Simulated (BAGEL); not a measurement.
**triplet C2H5FSi at 3 levels**

We compute a comparison of 3 runs (ROHF/6-31G*, ROHF/cc-pVDZ, UHF/cc-pVDZ) of triplet C2H5FSi. 

The calculation is run with BAGEL 1.2.2.

### 1 Starting point

The species is C2H5FSi (9 atoms), meant as a triplet with charge 0. As SMILES of the parent species, `F/C=C\[SiH3]`. Geometry: relaxed at GFN2-xTB. That shape belongs to the parent species and isn't relaxed for this state.

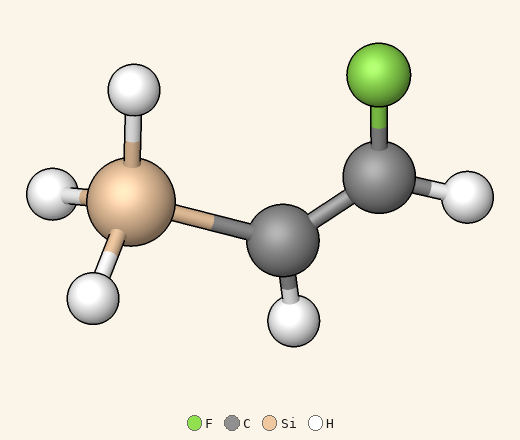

The structure, seen from a chosen angle (fluorine green, carbon grey, silicon light orange, hydrogen white).

### 2 The energy at ROHF/6-31G(d) (density fitting with qzvpp-jkfit, spherical functions) (run 1)

Contents of input.json:

```json
{ "bagel": [

{
  "title": "molecule",
  "basis": "6-31gs.json",
  "df_basis": "qzvpp-jkfit",
  "angstrom": "true",
  "geometry": [
    { "atom": "F", "xyz": [   -0.363650,    0.881310,   -1.895510 ] },
    { "atom": "C", "xyz": [    0.640970,    0.977740,   -1.005370 ] },
    { "atom": "C", "xyz": [    0.640900,    0.314300,    0.134320 ] },
    { "atom": "Si", "xyz": [   -0.717410,   -0.857350,    0.716930 ] },
    { "atom": "H", "xyz": [    1.406220,    1.655860,   -1.363830 ] },
    { "atom": "H", "xyz": [    1.498580,    0.468560,    0.772100 ] },
    { "atom": "H", "xyz": [   -1.776080,   -0.946660,   -0.281530 ] },
    { "atom": "H", "xyz": [   -0.094650,   -2.165590,    0.940680 ] },
    { "atom": "H", "xyz": [   -1.234880,   -0.328170,    1.982210 ] }
  ]
},
{ "title": "rohf", "nopen": 2 },
{ "title": "print", "file": "orbitals.molden", "orbitals": "true" }

]}
```

The basis set 6-31G* is read from a file made from the Basis Set Exchange's data (not shown).

Run with:

```bash
$ BAGEL_NUM_THREADS=1 BAGEL input.json > input.out
```

Standard output:

```text
* using 1 threads per process

  ===============================================================
  ===============================================================

  *** Geometry ***

  { "atom" : "F", "xyz" : [     -0.687199,      1.665435,     -3.581995 ] },
  { "atom" : "C", "xyz" : [      1.211258,      1.847661,     -1.899874 ] },
  { "atom" : "C", "xyz" : [      1.211125,      0.593941,      0.253828 ] },
  { "atom" : "Si", "xyz" : [     -1.355708,     -1.620157,      1.354801 ] },
  { "atom" : "H", "xyz" : [      2.657371,      3.129122,     -2.577265 ] },
  { "atom" : "H", "xyz" : [      2.831906,      0.885450,      1.459058 ] },
  { "atom" : "H", "xyz" : [     -3.356305,     -1.788928,     -0.532015 ] },
  { "atom" : "H", "xyz" : [     -0.178863,     -4.092372,      1.777628 ] },
  { "atom" : "H", "xyz" : [     -2.333585,     -0.620151,      3.745834 ] },

  Number of auxiliary basis functions:      445

  Since a DF basis is specified, we compute 2- and 3-index integrals:
    o Being stored without compression. Storage requirement is 0.017 GB

  Number of basis functions:       70
  Number of electrons      :       40

    * METHOD: MOLECULE                             0.20

  *** Open-shell HF ***

  === Nuclear Repulsion ===
   152.7080040210

      * DIIS with orbital gradients will be used.

  === ROHF iteration (6-31gs.json) ===
      0       -466.64533971          0.03471445           0.08
      1       -466.78053614          0.01754092           0.08
      2       -466.81002933          0.00956100           0.08
      3       -466.81947195          0.00189442           0.08
      4       -466.82036690          0.00063490           0.08
      5       -466.82055872          0.00018461           0.08
      6       -466.82059160          0.00004660           0.08
      7       -466.82059891          0.00001419           0.08
      8       -466.82060095          0.00000303           0.08
      9       -466.82060143          0.00000084           0.08
     10       -466.82060147          0.00000037           0.08
     11       -466.82060148          0.00000018           0.08
     12       -466.82060148          0.00000010           0.08
     13       -466.82060148          0.00000006           0.08
     14       -466.82060148          0.00000002           0.08
     15       -466.82060148          0.00000001           0.08
    * SCF iteration converged.

    * S^2 (ROHF) is 2.0000

    * Permanent dipole moment:
           (   -0.545862,    -0.096673,    -0.406815) a.u.

    * METHOD: ROHF                                 1.40

    * METHOD: PRINT                                0.02

  ===============================================================
```

It took 1.8 s on 1 thread of AMD EPYC 7B13 (Zen 3), shared host; peak memory 0.093 GiB.

### 3 The energy at ROHF/cc-pVDZ (density fitting with qzvpp-jkfit) (run 2)

Contents of input.json:

```json
{ "bagel" : [

{
  "title" : "molecule",
  "basis" : "cc-pvdz.json",
  "df_basis" : "qzvpp-jkfit",
  "angstrom" : true,
  "geometry" : [
    { "atom" : "F", "xyz" : [      -0.363650,       0.881310,      -1.895510 ] },
    { "atom" : "C", "xyz" : [       0.640970,       0.977740,      -1.005370 ] },
    { "atom" : "C", "xyz" : [       0.640900,       0.314300,       0.134320 ] },
    { "atom" : "Si", "xyz" : [      -0.717410,      -0.857350,       0.716930 ] },
    { "atom" : "H", "xyz" : [       1.406220,       1.655860,      -1.363830 ] },
    { "atom" : "H", "xyz" : [       1.498580,       0.468560,       0.772100 ] },
    { "atom" : "H", "xyz" : [      -1.776080,      -0.946660,      -0.281530 ] },
    { "atom" : "H", "xyz" : [      -0.094650,      -2.165590,       0.940680 ] },
    { "atom" : "H", "xyz" : [      -1.234880,      -0.328170,       1.982210 ] }
  ]
},

{ "title" : "rohf", "nopen" : 2 },

{ "title" : "print", "file" : "orbitals.molden", "orbitals" : true }

]}
```

The basis set cc-pVDZ is read from a file made from the Basis Set Exchange's data (not shown).

Run with:

```bash
$ BAGEL_NUM_THREADS=1 BAGEL input.json > input.out
```

Standard output:

```text
* using 1 threads per process

  ===============================================================
  ===============================================================

  *** Geometry ***

  { "atom" : "F", "xyz" : [     -0.687199,      1.665435,     -3.581995 ] },
  { "atom" : "C", "xyz" : [      1.211258,      1.847661,     -1.899874 ] },
  { "atom" : "C", "xyz" : [      1.211125,      0.593941,      0.253828 ] },
  { "atom" : "Si", "xyz" : [     -1.355708,     -1.620157,      1.354801 ] },
  { "atom" : "H", "xyz" : [      2.657371,      3.129122,     -2.577265 ] },
  { "atom" : "H", "xyz" : [      2.831906,      0.885450,      1.459058 ] },
  { "atom" : "H", "xyz" : [     -3.356305,     -1.788928,     -0.532015 ] },
  { "atom" : "H", "xyz" : [     -0.178863,     -4.092372,      1.777628 ] },
  { "atom" : "H", "xyz" : [     -2.333585,     -0.620151,      3.745834 ] },

  Number of auxiliary basis functions:      445

  Since a DF basis is specified, we compute 2- and 3-index integrals:
    o Being stored without compression. Storage requirement is 0.026 GB

  Number of basis functions:       85
  Number of electrons      :       40

    * METHOD: MOLECULE                             0.23

  *** Open-shell HF ***

  === Nuclear Repulsion ===
   152.7080040210

      * DIIS with orbital gradients will be used.

  === ROHF iteration (cc-pvdz.json) ===
      0       -466.69202907          0.02354009           0.10
      1       -466.81568653          0.01197423           0.11
      2       -466.84045439          0.00595726           0.10
      3       -466.84916484          0.00175533           0.11
      4       -466.85011806          0.00046926           0.12
      5       -466.85030076          0.00016231           0.12
      6       -466.85033150          0.00003528           0.10
      7       -466.85033956          0.00001290           0.10
      8       -466.85034131          0.00000287           0.10
      9       -466.85034197          0.00000078           0.10
     10       -466.85034202          0.00000036           0.10
     11       -466.85034202          0.00000018           0.11
     12       -466.85034203          0.00000009           0.10
     13       -466.85034202          0.00000005           0.10
     14       -466.85034202          0.00000002           0.10
     15       -466.85034202          0.00000001           0.12
    * SCF iteration converged.

    * S^2 (ROHF) is 2.0000

    * Permanent dipole moment:
           (   -0.551585,    -0.101504,    -0.404262) a.u.

    * METHOD: ROHF                                 1.86

    * METHOD: PRINT                                0.03

  ===============================================================
```

Wall time 2.4 s (1 thread of AMD EPYC 7B13 (Zen 3), shared host); peak memory 0.11 GiB.

### 4 The energy at UHF/cc-pVDZ (density fitting with qzvpp-jkfit) (run 3)

Contents of hf.json:

```json
{ "bagel" : [

{
  "title" : "molecule",
  "basis" : "cc-pvdz.json",
  "df_basis" : "qzvpp-jkfit",
  "angstrom" : true,
  "geometry" : [
    { "atom" : "F", "xyz" : [   -0.363650,    0.881310,   -1.895510 ] },
    { "atom" : "C", "xyz" : [    0.640970,    0.977740,   -1.005370 ] },
    { "atom" : "C", "xyz" : [    0.640900,    0.314300,    0.134320 ] },
    { "atom" : "Si", "xyz" : [   -0.717410,   -0.857350,    0.716930 ] },
    { "atom" : "H", "xyz" : [    1.406220,    1.655860,   -1.363830 ] },
    { "atom" : "H", "xyz" : [    1.498580,    0.468560,    0.772100 ] },
    { "atom" : "H", "xyz" : [   -1.776080,   -0.946660,   -0.281530 ] },
    { "atom" : "H", "xyz" : [   -0.094650,   -2.165590,    0.940680 ] },
    { "atom" : "H", "xyz" : [   -1.234880,   -0.328170,    1.982210 ] }
  ]
},
{ "title" : "uhf", "nopen" : 2 },
{ "title" : "print", "file" : "orbitals.molden", "orbitals" : true }

]}
```

The basis set cc-pVDZ is read from a file made from the Basis Set Exchange's data (not shown).

Run with:

```bash
$ BAGEL_NUM_THREADS=1 BAGEL hf.json > hf.out
```

Standard output:

```text
* using 1 threads per process

  ===============================================================
  ===============================================================

  *** Geometry ***

  { "atom" : "F", "xyz" : [     -0.687199,      1.665435,     -3.581995 ] },
  { "atom" : "C", "xyz" : [      1.211258,      1.847661,     -1.899874 ] },
  { "atom" : "C", "xyz" : [      1.211125,      0.593941,      0.253828 ] },
  { "atom" : "Si", "xyz" : [     -1.355708,     -1.620157,      1.354801 ] },
  { "atom" : "H", "xyz" : [      2.657371,      3.129122,     -2.577265 ] },
  { "atom" : "H", "xyz" : [      2.831906,      0.885450,      1.459058 ] },
  { "atom" : "H", "xyz" : [     -3.356305,     -1.788928,     -0.532015 ] },
  { "atom" : "H", "xyz" : [     -0.178863,     -4.092372,      1.777628 ] },
  { "atom" : "H", "xyz" : [     -2.333585,     -0.620151,      3.745834 ] },

  Number of auxiliary basis functions:      445

  Since a DF basis is specified, we compute 2- and 3-index integrals:
    o Being stored without compression. Storage requirement is 0.026 GB

  Number of basis functions:       85
  Number of electrons      :       40

    * METHOD: MOLECULE                             0.20

  *** Open-shell HF ***

  === Nuclear Repulsion ===
   152.7080040210

      * DIIS with orbital gradients will be used.

  === UHF iteration (cc-pvdz.json) ===
      0       -466.69202907          0.02354009           0.10
      1       -466.82315264          0.01191035           0.10
      2       -466.84869116          0.00589221           0.11
      3       -466.85720171          0.00173687           0.10
      4       -466.85847812          0.00045602           0.10
      5       -466.85866815          0.00017384           0.10
      6       -466.85873032          0.00003977           0.11
      7       -466.85874090          0.00001564           0.10
      8       -466.85874360          0.00000395           0.10
      9       -466.85874390          0.00000108           0.11
     10       -466.85874394          0.00000066           0.10
     11       -466.85874396          0.00000026           0.10
     12       -466.85874396          0.00000012           0.11
     13       -466.85874396          0.00000005           0.11
     14       -466.85874396          0.00000002           0.11
     15       -466.85874396          0.00000001           0.11
    * SCF iteration converged.

    * S^2 (UHF) is 2.0207

    * Permanent dipole moment:
           (   -0.544864,    -0.094994,    -0.408483) a.u.

    * METHOD: UHF                                  1.83

    * METHOD: PRINT                                0.03

  ===============================================================
```

Run time: 2.3 s. Hardware: 1 thread of AMD EPYC 7B13 (Zen 3), shared host; peak memory 0.11 GiB.

### 5 The series

```
run                                                                level  energy (Eh)  dipole moment (D)   ⟨S²⟩  wall time
  1  ROHF/6-31G* (density fitting with qzvpp-jkfit, spherical functions)  -466.820601               1.75  2.000      1.8 s
  2                      ROHF/cc-pVDZ (density fitting with qzvpp-jkfit)  -466.850342               1.76  2.000      2.4 s
  3                       UHF/cc-pVDZ (density fitting with qzvpp-jkfit)  -466.858744               1.75  2.021      2.3 s
```

### 6 What came out

```
            quantity          value
 run 3: total energy  -466.85874 Eh
run 3: dipole moment         1.75 D
         run 3: ⟨S²⟩          2.021
```

**Reading.** The dipole moment (its size) runs from 1.75 D (UHF/cc-pVDZ) to 1.76 D (ROHF/cc-pVDZ). All runs together took 6.5 s, the longest 2.4 s.
